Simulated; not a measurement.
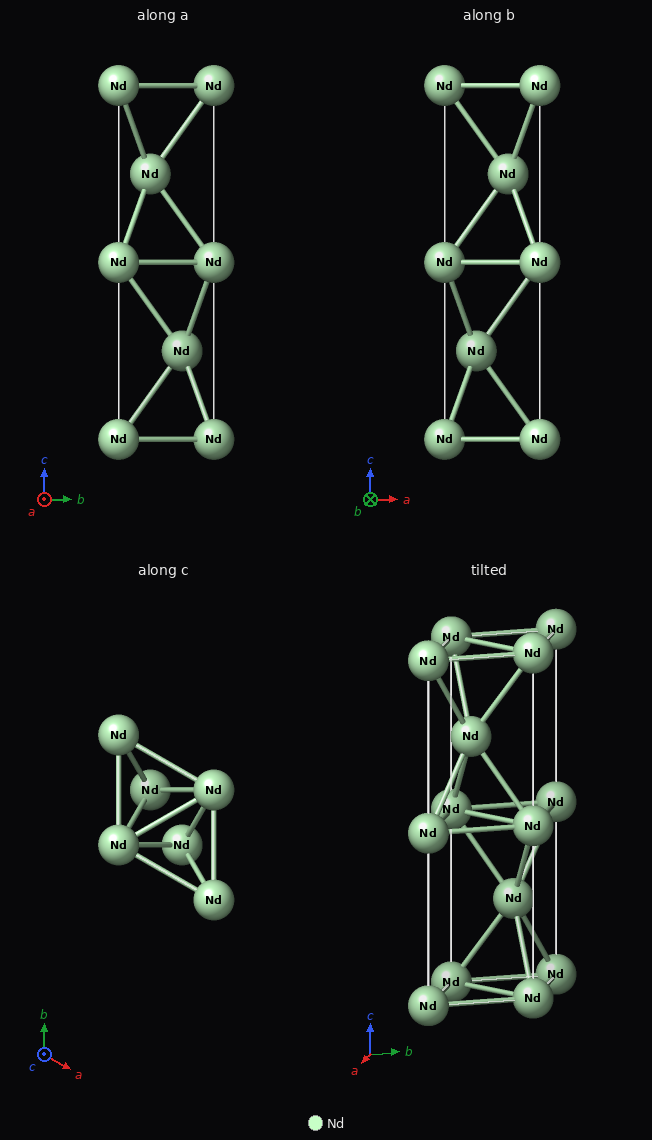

The crystal in a ball-and-stick representation, seen along the a axis, along the b axis, along the c axis and slightly off an axis. The box is the conventional unit cell; atoms on or close to its faces, edges and corners are drawn wherever they repeat.

Lattice parameters: a = 3.390 Å, b = 3.390 Å, c = 10.906 Å, α = 90.00°, β = 90.00°, γ = 120.00°. Put a along x and b in the xy plane.

Q: Give the structure in the form of a POSCAR file.

A:
```
Nd
1.0
     3.390    0.000    0.000
    -1.695    2.936    0.000
     0.000    0.000   10.906
Nd
4
Direct
  0.0000 0.0000 0.0000
  0.0000 0.0000 0.5000
  0.3333 0.6667 0.2500
  0.6667 0.3333 0.7500
```

Provenance: a structure type known for this element. Earlier steps of the study may have refined or changed the cell and positions. It went into a calculation with the program.

Cost: the PBEsol single point behind this (4 atoms in its input) took 3.6 min of wall time on 4 threads (processor not recorded). The program was a development build.
